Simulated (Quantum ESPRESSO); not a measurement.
**Band-structure run, with input and output: RhPb (part 1 of 3)**

RhPb (F-43m, 2 atoms in the cell), computed with Kohn-Sham DFT of a periodic cell, BLYP, SPMS 1.0 PBE, no spin polarisation (Quantum ESPRESSO 7.5).

The structure was made by swapping elements on the sites of another compound; it need not be a known phase.

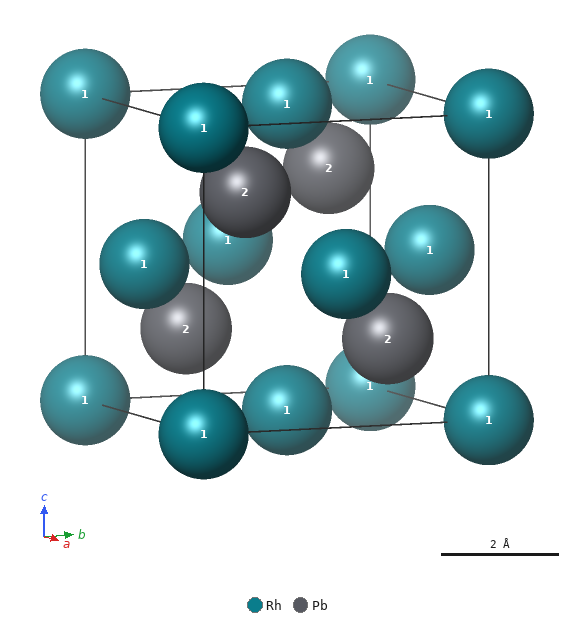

*The structure as given in the input (spheres-only view of the cell 4 times as large as that of the calculation, set on its symmetry axes, seen slightly off an axis; atoms are numbered from 1 in the order of the input). An atom can appear more than once, as a periodic image.*

The input:
```
&CONTROL
  calculation = 'scf'
  prefix = 'pwscf'
  outdir = './tmp'
  pseudo_dir = './pseudo'
  tprnfor = .true.
  tstress = .true.
  disk_io = 'low'
  verbosity = 'high'
/
&SYSTEM
  ibrav = 0
  A = 3.75739891
  nat = 2
  ntyp = 2
  ecutwfc = 70
  nbnd = 23
  input_dft = 'blyp'
  occupations = 'smearing'
  smearing = 'gaussian'
  degauss = 0.00999582
  tot_charge = -0.1
/
&ELECTRONS
  conv_thr = 4d-10
  electron_maxstep = 120
  mixing_beta = 0.5
/
ATOMIC_SPECIES
Rh   102.9055 45_Rh_17_1.9_2.4_pbe_n_v1.0.upf
Pb   207.2000 82_Pb_14_3.0_3.1_pbe_n_v1.0.upf
CELL_PARAMETERS alat
   0.0000000000    0.7071067815    0.7071067815
   0.7071067815    0.0000000000    0.7071067815
   0.7071067815    0.7071067815    0.0000000000
ATOMIC_POSITIONS alat
Rh     0.0000000000    0.0000000000    0.0000000000
Pb     1.0606601722    1.0606601722    1.0606601722
K_POINTS automatic
9 9 9 0 0 0
```

File bands.in:
```
&CONTROL
  calculation = 'bands'
  prefix = 'pwscf'
  outdir = './tmp'
  pseudo_dir = './pseudo'
  disk_io = 'low'
  verbosity = 'high'
/
&SYSTEM
  ibrav = 0
  A = 3.75739891
  nat = 2
  ntyp = 2
  ecutwfc = 70
  nbnd = 23
  input_dft = 'blyp'
  occupations = 'smearing'
  smearing = 'gaussian'
  degauss = 0.00999582
  tot_charge = -0.1
/
&ELECTRONS
  conv_thr = 1d-08
  electron_maxstep = 120
  mixing_beta = 0.5
  diago_full_acc = .true.
  startingwfc = 'random'
/
ATOMIC_SPECIES
Rh   102.9055 45_Rh_17_1.9_2.4_pbe_n_v1.0.upf
Pb   207.2000 82_Pb_14_3.0_3.1_pbe_n_v1.0.upf
CELL_PARAMETERS alat
   0.0000000000    0.7071067815    0.7071067815
   0.7071067815    0.0000000000    0.7071067815
   0.7071067815    0.7071067815    0.0000000000
ATOMIC_POSITIONS alat
Rh     0.0000000000    0.0000000000    0.0000000000
Pb     1.0606601722    1.0606601722    1.0606601722
K_POINTS crystal
60
 0.0000000000  0.0000000000  0.0000000000 1
 0.0625000000  0.0000000000  0.0625000000 1
 0.1250000000  0.0000000000  0.1250000000 1
 0.1875000000  0.0000000000  0.1875000000 1
 0.2500000000  0.0000000000  0.2500000000 1
 0.3125000000  0.0000000000  0.3125000000 1
 0.3750000000  0.0000000000  0.3750000000 1
 0.4375000000  0.0000000000  0.4375000000 1
 0.5000000000  0.0000000000  0.5000000000 1
 0.5000000000  0.0625000000  0.5625000000 1
 0.5000000000  0.1250000000  0.6250000000 1
 0.5000000000  0.1875000000  0.6875000000 1
 0.5000000000  0.2500000000  0.7500000000 1
 0.4375000000  0.3125000000  0.7500000000 1
 0.3750000000  0.3750000000  0.7500000000 1
 0.3375000000  0.3375000000  0.6750000000 1
 0.3000000000  0.3000000000  0.6000000000 1
 0.2625000000  0.2625000000  0.5250000000 1
 0.2250000000  0.2250000000  0.4500000000 1
 0.1875000000  0.1875000000  0.3750000000 1
 0.1500000000  0.1500000000  0.3000000000 1
 0.1125000000  0.1125000000  0.2250000000 1
 0.0750000000  0.0750000000  0.1500000000 1
 0.0375000000  0.0375000000  0.0750000000 1
 0.0000000000  0.0000000000  0.0000000000 1
 0.0625000000  0.0625000000  0.0625000000 1
 0.1250000000  0.1250000000  0.1250000000 1
 0.1875000000  0.1875000000  0.1875000000 1
 0.2500000000  0.2500000000  0.2500000000 1
 0.3125000000  0.3125000000  0.3125000000 1
 0.3750000000  0.3750000000  0.3750000000 1
 0.4375000000  0.4375000000  0.4375000000 1
 0.5000000000  0.5000000000  0.5000000000 1
 0.5250000000  0.4500000000  0.5250000000 1
 0.5500000000  0.4000000000  0.5500000000 1
 0.5750000000  0.3500000000  0.5750000000 1
 0.6000000000  0.3000000000  0.6000000000 1
 0.6250000000  0.2500000000  0.6250000000 1
 0.5833333333  0.2500000000  0.6666666667 1
 0.5416666667  0.2500000000  0.7083333333 1
 0.5000000000  0.2500000000  0.7500000000 1
 0.5000000000  0.2857142857  0.7142857143 1
 0.5000000000  0.3214285714  0.6785714286 1
 0.5000000000  0.3571428571  0.6428571429 1
 0.5000000000  0.3928571429  0.6071428571 1
 0.5000000000  0.4285714286  0.5714285714 1
 0.5000000000  0.4642857143  0.5357142857 1
 0.5000000000  0.5000000000  0.5000000000 1
 0.4821428571  0.4821428571  0.5357142857 1
 0.4642857143  0.4642857143  0.5714285714 1
 0.4464285714  0.4464285714  0.6071428571 1
 0.4285714286  0.4285714286  0.6428571429 1
 0.4107142857  0.4107142857  0.6785714286 1
 0.3928571429  0.3928571429  0.7142857143 1
 0.3750000000  0.3750000000  0.7500000000 1
 0.6250000000  0.2500000000  0.6250000000 1
 0.5937500000  0.1875000000  0.5937500000 1
 0.5625000000  0.1250000000  0.5625000000 1
 0.5312500000  0.0625000000  0.5312500000 1
 0.5000000000  0.0000000000  0.5000000000 1
```

Hardware: 1 thread of AMD EPYC (Zen 3), 24 GiB of memory available, shared host.

Command:
```bash
OMP_NUM_THREADS=1 pw.x -in pw.in > pw.out
OMP_NUM_THREADS=1 pw.x -in bands.in > bands.out
```

The program's output:
```
This program is part of the open-source Quantum ESPRESSO suite
     for quantum simulation of materials; please cite
         "P. Giannozzi et al., J. Phys.:Condens. Matter 21 395502 (2009);
         "P. Giannozzi et al., J. Phys.:Condens. Matter 29 465901 (2017);
         "P. Giannozzi et al., J. Chem. Phys. 152 154105 (2020);
          URL
     in publications or presentations arising from this work. More details at

     IMPORTANT: XC functional enforced from input :
     Exchange-correlation= BLYP
                           (   1   3   1   3   0   0   0)
     Any further DFT definition will be discarded
     Please, verify this is what you really want

     Message from routine setup:
     using ibrav=0 with symmetry is DISCOURAGED, use correct ibrav instead

     G-vector sticks info
     --------------------
     sticks:   dense  smooth     PW     G-vecs:    dense   smooth      PW
     Sum         967     967    295                19987    19987    3287

     Using Slab Decomposition

     bravais-lattice index     =            0
     lattice parameter (alat)  =       7.1005  a.u.
     unit-cell volume          =     253.1299 (a.u.)^3
     number of atoms/cell      =            2
     number of atomic types    =            2
     number of electrons       =        31.10
     number of Kohn-Sham states=           23
     kinetic-energy cutoff     =      70.0000  Ry
     charge density cutoff     =     280.0000  Ry
     scf convergence threshold =      4.0E-10
     mixing beta               =       0.5000
     number of iterations used =            8  plain     mixing
     Exchange-correlation= BLYP
                           (   1   3   1   3   0   0   0)

     celldm(1)=   7.100455  celldm(2)=   0.000000  celldm(3)=   0.000000
     celldm(4)=   0.000000  celldm(5)=   0.000000  celldm(6)=   0.000000

     crystal axes: (cart. coord. in units of alat)
               a(1) = (   0.000000   0.707107   0.707107 )
               a(2) = (   0.707107   0.000000   0.707107 )
               a(3) = (   0.707107   0.707107   0.000000 )

     reciprocal axes: (cart. coord. in units 2 pi/alat)
               b(1) = ( -0.707107  0.707107  0.707107 )
               b(2) = (  0.707107 -0.707107  0.707107 )
               b(3) = (  0.707107  0.707107 -0.707107 )

     PseudoPot. # 1 for Rh read from file:
     45_Rh_17_1.9_2.4_pbe_n_v1.0.upf
     Pseudo is Norm-conserving + core correction, Zval = 17.0
     Generated using ONCVPSP code by D. R. Hamann
     Using radial grid of 1578 points,  6 beta functions with:
                l(1) =   0
                l(2) =   0
                l(3) =   1
                l(4) =   1
                l(5) =   2
                l(6) =   2

     PseudoPot. # 2 for Pb read from file:
     82_Pb_14_3.0_3.1_pbe_n_v1.0.upf
     Pseudo is Norm-conserving + core correction, Zval = 14.0
     Generated using ONCVPSP code by D. R. Hamann
     Using radial grid of 1692 points,  6 beta functions with:
                l(1) =   0
                l(2) =   0
                l(3) =   1
                l(4) =   1
                l(5) =   2
                l(6) =   2

     atomic species   valence    mass     pseudopotential
     Rh               17.00   102.90550     Rh( 1.00)
     Pb               14.00   207.20000     Pb( 1.00)

     24 Sym. Ops. (no inversion) found

                                    s                        frac. trans.

      isym =  1     identity

 cryst.   s( 1) = (     1          0          0      )
                  (     0          1          0      )
                  (     0          0          1      )

 cart.    s( 1) = (  1.0000000 -0.0000000  0.0000000 )
                  ( -0.0000000  1.0000000  0.0000000 )
                  ( -0.0000000  0.0000000  1.0000000 )

      isym =  2     180 deg rotation - cart. axis [0,0,1]

 cryst.   s( 2) = (     0          1         -1      )
                  (     1          0         -1      )
                  (     0          0         -1      )

 cart.    s( 2) = ( -1.0000000  0.0000000  0.0000000 )
                  (  0.0000000 -1.0000000  0.0000000 )
                  (  0.0000000 -0.0000000  1.0000000 )

      isym =  3     180 deg rotation - cart. axis [0,1,0]

 cryst.   s( 3) = (     0         -1          1      )
                  (     0         -1          0      )
                  (     1         -1          0      )

 cart.    s( 3) = ( -1.0000000 -0.0000000 -0.0000000 )
                  (  0.0000000  1.0000000 -0.0000000 )
                  (  0.0000000  0.0000000 -1.0000000 )

      isym =  4     180 deg rotation - cart. axis [1,0,0]

 cryst.   s( 4) = (    -1          0          0      )
                  (    -1          0          1      )
                  (    -1          1          0      )

 cart.    s( 4) = (  1.0000000  0.0000000 -0.0000000 )
                  ( -0.0000000 -1.0000000 -0.0000000 )
                  ( -0.0000000 -0.0000000 -1.0000000 )

      isym =  5     120 deg rotation - cart. axis [-1,-1,-1]

 cryst.   s( 5) = (     0          0          1      )
                  (     1          0          0      )
                  (     0          1          0      )

 cart.    s( 5) = (  0.0000000  1.0000000 -0.0000000 )
                  (  0.0000000 -0.0000000  1.0000000 )
                  (  1.0000000 -0.0000000  0.0000000 )

      isym =  6     120 deg rotation - cart. axis [-1,1,1]

 cryst.   s( 6) = (     1         -1          0      )
                  (     0         -1          1      )
                  (     0         -1          0      )

 cart.    s( 6) = ( -0.0000000 -1.0000000 -0.0000000 )
                  ( -0.0000000  0.0000000  1.0000000 )
                  ( -1.0000000  0.0000000  0.0000000 )

      isym =  7     120 deg rotation - cart. axis [1,1,-1]

 cryst.   s( 7) = (    -1          1          0      )
                  (    -1          0          0      )
                  (    -1          0          1      )

 cart.    s( 7) = ( -0.0000000  1.0000000  0.0000000 )
                  ( -0.0000000 -0.0000000 -1.0000000 )
                  ( -1.0000000 -0.0000000 -0.0000000 )

      isym =  8     120 deg rotation - cart. axis [1,-1,1]

 cryst.   s( 8) = (     0          0         -1      )
                  (     0          1         -1      )
                  (     1          0         -1      )

 cart.    s( 8) = (  0.0000000 -1.0000000  0.0000000 )
                  (  0.0000000  0.0000000 -1.0000000 )
                  (  1.0000000  0.0000000 -0.0000000 )

      isym =  9     120 deg rotation - cart. axis [1,1,1]

 cryst.   s( 9) = (     0          1          0      )
                  (     0          0          1      )
                  (     1          0          0      )

 cart.    s( 9) = ( -0.0000000  0.0000000  1.0000000 )
                  (  1.0000000  0.0000000 -0.0000000 )
                  (  0.0000000  1.0000000 -0.0000000 )

      isym = 10     120 deg rotation - cart. axis [-1,1,-1]

 cryst.   s(10) = (    -1          0          1      )
                  (    -1          1          0      )
                  (    -1          0          0      )

 cart.    s(10) = (  0.0000000 -0.0000000  1.0000000 )
                  ( -1.0000000 -0.0000000 -0.0000000 )
                  ( -0.0000000 -1.0000000 -0.0000000 )

      isym = 11     120 deg rotation - cart. axis [1,-1,-1]

 cryst.   s(11) = (     1          0         -1      )
                  (     0          0         -1      )
                  (     0          1         -1      )

 cart.    s(11) = (  0.0000000  0.0000000 -1.0000000 )
                  ( -1.0000000  0.0000000  0.0000000 )
                  ( -0.0000000  1.0000000  0.0000000 )

      isym = 12     120 deg rotation - cart. axis [-1,-1,1]

 cryst.   s(12) = (     0         -1          0      )
                  (     1         -1          0      )
                  (     0         -1          1      )

 cart.    s(12) = ( -0.0000000 -0.0000000 -1.0000000 )
                  (  1.0000000 -0.0000000  0.0000000 )
                  (  0.0000000 -1.0000000  0.0000000 )

      isym = 13     inv. 180 deg rotation - cart. axis [1,1,0]

 cryst.   s(13) = (     1          0         -1      )
                  (     0          1         -1      )
                  (     0          0         -1      )

 cart.    s(13) = (  0.0000000 -1.0000000  0.0000000 )
                  ( -1.0000000  0.0000000  0.0000000 )
                  ( -0.0000000  0.0000000  1.0000000 )

      isym = 14     inv. 180 deg rotation - cart. axis [1,-1,0]

 cryst.   s(14) = (     0          1          0      )
                  (     1          0          0      )
                  (     0          0          1      )

 cart.    s(14) = ( -0.0000000  1.0000000  0.0000000 )
                  (  1.0000000 -0.0000000  0.0000000 )
                  (  0.0000000 -0.0000000  1.0000000 )

      isym = 15     inv.  90 deg rotation - cart. axis [0,0,-1]

 cryst.   s(15) = (     0         -1          0      )
                  (     0         -1          1      )
                  (     1         -1          0      )

 cart.    s(15) = ( -0.0000000 -1.0000000 -0.0000000 )
                  (  1.0000000  0.0000000 -0.0000000 )
                  (  0.0000000  0.0000000 -1.0000000 )

      isym = 16     inv.  90 deg rotation - cart. axis [0,0,1]

 cryst.   s(16) = (    -1          0          1      )
                  (    -1          0          0      )
                  (    -1          1          0      )

 cart.    s(16) = (  0.0000000  1.0000000 -0.0000000 )
                  ( -1.0000000 -0.0000000 -0.0000000 )
                  ( -0.0000000 -0.0000000 -1.0000000 )

      isym = 17     inv. 180 deg rotation - cart. axis [1,0,1]

 cryst.   s(17) = (     1         -1          0      )
                  (     0         -1          0      )
                  (     0         -1          1      )

 cart.    s(17) = ( -0.0000000 -0.0000000 -1.0000000 )
                  ( -0.0000000  1.0000000  0.0000000 )
                  ( -1.0000000  0.0000000  0.0000000 )

      isym = 18     inv. 180 deg rotation - cart. axis [-1,0,1]

 cryst.   s(18) = (     0          0          1      )
                  (     0          1          0      )
                  (     1          0          0      )

 cart.    s(18) = (  0.0000000 -0.0000000  1.0000000 )
                  (  0.0000000  1.0000000 -0.0000000 )
                  (  1.0000000  0.0000000 -0.0000000 )

      isym = 19     inv.  90 deg rotation - cart. axis [0,1,0]

 cryst.   s(19) = (     0          0         -1      )
                  (     1          0         -1      )
                  (     0          1         -1      )

 cart.    s(19) = (  0.0000000  0.0000000 -1.0000000 )
                  (  0.0000000 -1.0000000  0.0000000 )
                  (  1.0000000 -0.0000000  0.0000000 )

      isym = 20     inv.  90 deg rotation - cart. axis [0,-1,0]

 cryst.   s(20) = (    -1          1          0      )
                  (    -1          0          1      )
                  (    -1          0          0      )

 cart.    s(20) = ( -0.0000000  0.0000000  1.0000000 )
                  ( -0.0000000 -1.0000000 -0.0000000 )
                  ( -1.0000000 -0.0000000 -0.0000000 )

      isym = 21     inv. 180 deg rotation - cart. axis [0,1,1]

 cryst.   s(21) = (    -1          0          0      )
                  (    -1          1          0      )
                  (    -1          0          1      )

 cart.    s(21) = (  1.0000000 -0.0000000  0.0000000 )
                  ( -0.0000000 -0.0000000 -1.0000000 )
                  ( -0.0000000 -1.0000000 -0.0000000 )

      isym = 22     inv. 180 deg rotation - cart. axis [0,1,-1]

 cryst.   s(22) = (     1          0          0      )
                  (     0          0          1      )
                  (     0          1          0      )

 cart.    s(22) = (  1.0000000  0.0000000 -0.0000000 )
                  ( -0.0000000  0.0000000  1.0000000 )
                  ( -0.0000000  1.0000000  0.0000000 )

      isym = 23     inv.  90 deg rotation - cart. axis [-1,0,0]

 cryst.   s(23) = (     0          1         -1      )
                  (     0          0         -1      )
                  (     1          0         -1      )

 cart.    s(23) = ( -1.0000000  0.0000000  0.0000000 )
                  (  0.0000000  0.0000000 -1.0000000 )
                  (  0.0000000  1.0000000 -0.0000000 )

      isym = 24     inv.  90 deg rotation - cart. axis [1,0,0]

 cryst.   s(24) = (     0         -1          1      )
                  (     1         -1          0      )
                  (     0         -1          0      )

 cart.    s(24) = ( -1.0000000 -0.0000000 -0.0000000 )
                  (  0.0000000 -0.0000000  1.0000000 )
                  (  0.0000000 -1.0000000  0.0000000 )

   Cartesian axes

     site n.     atom                  positions (alat units)
         1        Rh     tau(   1) = (   0.0000000   0.0000000   0.0000000  )
         2        Pb     tau(   2) = (   1.0606602   1.0606602   1.0606602  )

   Crystallographic axes
```

The BLYP band structure behind this (2 atoms in its input) took 52 s on one thread of AMD EPYC 7B13 (Zen 3). The machine was shared with other jobs, which can slow a run.
